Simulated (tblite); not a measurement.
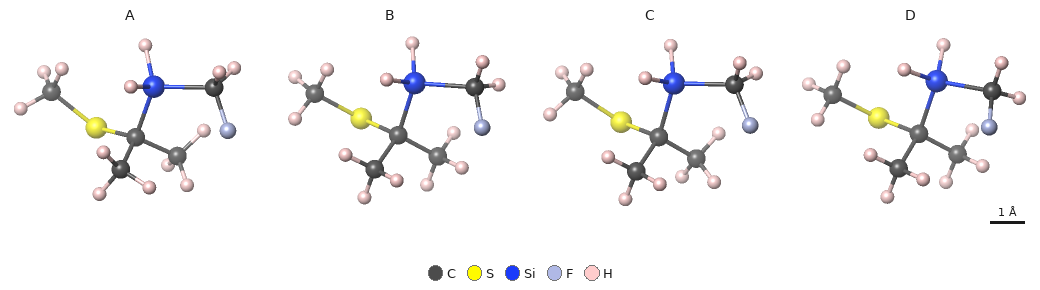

4 geometries from one relaxation of C5H13FSSi, in shuffled order. A ball-and-stick model, seen from a free direction.

Computed with GFN2-xTB geometry optimisation, gas phase (tblite 0.8.0). 

Order the frames from highest to lowest energy.

Answer. A, C, B, D. They are steps 0, 23, 56, 137, at +24.1 kcal/mol, +4.18 kcal/mol, +0.53 kcal/mol relative to the last. After 137 geometry steps the energy has fallen by 24.1 kcal/mol. The F atom moves most after the best rigid fit: 1.21 Å. Largest moves by element: F 1.21 Å, H 0.99 Å, C 0.35 Å, S 0.35 Å, Si 0.23 Å. Among the contacts that change: C–S 1.772 → 1.858 Å, C–Si 1.872 → 1.917 Å, C–H 1.120 → 1.090 Å, C–S 1.788 → 1.813 Å. Bond angles that change, for instance: C–S–C 116.1° → 104.0°, C–C–Si 105.3° → 113.1°, S–C–Si 114.7° → 108.0°. Among other motions, groups turn about C–C by about 45°, C–S by about 35°, C–Si by about 30°.

Time and hardware: the GFN2-xTB geometry optimisation behind this (21 atoms in its input) took 2.1 s (wall time) on one thread of Arm Neoverse N1, with a peak memory of 0.18 GiB. The host was shared with other jobs, which can slow a run.
